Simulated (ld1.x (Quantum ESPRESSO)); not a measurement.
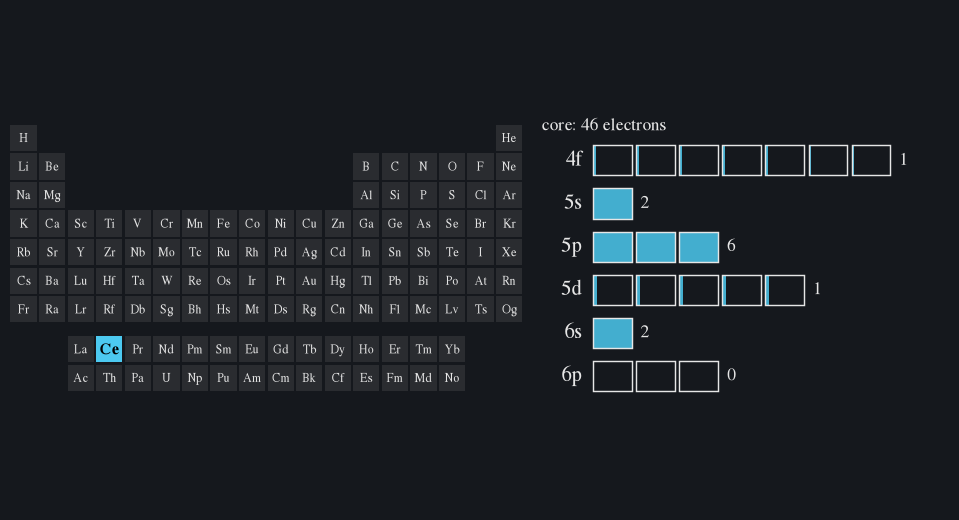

**Figure 1.** Left, the place of cerium in the periodic table; right, the valence shells of the reference configuration: a box for each of the 2l + 1 orbitals, shaded by the share of the shell that is filled, with the electron count at the right. The shells are those of the unaltered input.

## Run report: Ce, pseudopotential generation

- system: cerium (Ce, Z = 58), core [Kr] 4d10, reference valence 4f1 5s2 5p6 5d1 6s2 6p0, valence charge 12. (This line and the method describe the unaltered input from which the odd one was made.)
- method: PAW potential, PBEsol, scalar-relativistic, made with ld1.x (Quantum ESPRESSO) 7.5

**What the run reported**

- outcome: refused by the program
- hardware: 1 CPU thread, shared host

**Diagnosis**

This input holds a deliberate fault: valence charge typed as zval=4.0. The generator stopped with the message “ld1_readin: supplied (  4.00) and calculated ( 12.00) valence charge do not match”.

**The input**
```
 &input
   title='Ce', zed=58., rel=1, dft='PBESOL', iswitch=3,
   config='[Xe] 4f1 5d1 6s2 6p0',
   nld=4, rlderiv=4.30, eminld=-5.0, emaxld=5.0, deld=0.02
 /
 &inputp
   pseudotype=3, zval=4.0, lpaw=.true., tm=.true., lloc=-1, rcloc=2.45,
   nlcc=.false.,
   which_augfun='BESSEL', rmatch_augfun=1.10,
   file_pseudopw='Ce.UPF', file_wfcaegen='ae.wfc', file_wfcncgen='nc.wfc', file_beta='beta', file_chi='chi', file_wfcusgen='us.wfc'
 /
8
5S  1  0   2.00   0.00  2.35  2.85  0.0
6S  2  0   2.00   0.00  2.35  2.85  0.0
5P  2  1   6.00   0.00  2.60  2.95  0.0
6P  3  1   0.00   0.00  2.60  2.95  0.0
5D  3  2   1.00   0.00  3.45  3.95  0.0
5D  3  2   0.00   0.10  3.45  3.95  0.0
4F  4  3   1.00   0.00  1.05  1.15  0.0
4F  4  3   0.00   3.20  1.05  1.15  0.0
 &test
   configts(1)='4f1 5s2 5p6 5d1 6s2 6p0'
 /
```

Command:
```bash
ld1.x < Ce.in > Ce.out
```

**Output**
```
     Program LD1 v.7.5

 %%%%%%%%%%%%%%%%%%%%%%%%%%%%%%%%%%%%%%%%%%%%%%%%%%%%%%%%%%%%%%%%%%%%%%%%%%%%%%
     Error in routine ld1_readin (1):
     supplied (  4.00) and calculated ( 12.00) valence charge do not match
 %%%%%%%%%%%%%%%%%%%%%%%%%%%%%%%%%%%%%%%%%%%%%%%%%%%%%%%%%%%%%%%%%%%%%%%%%%%%%%

     stopping ...
```

The calculation behind this lasted 0.01 s of wall time on one thread (processor not recorded).
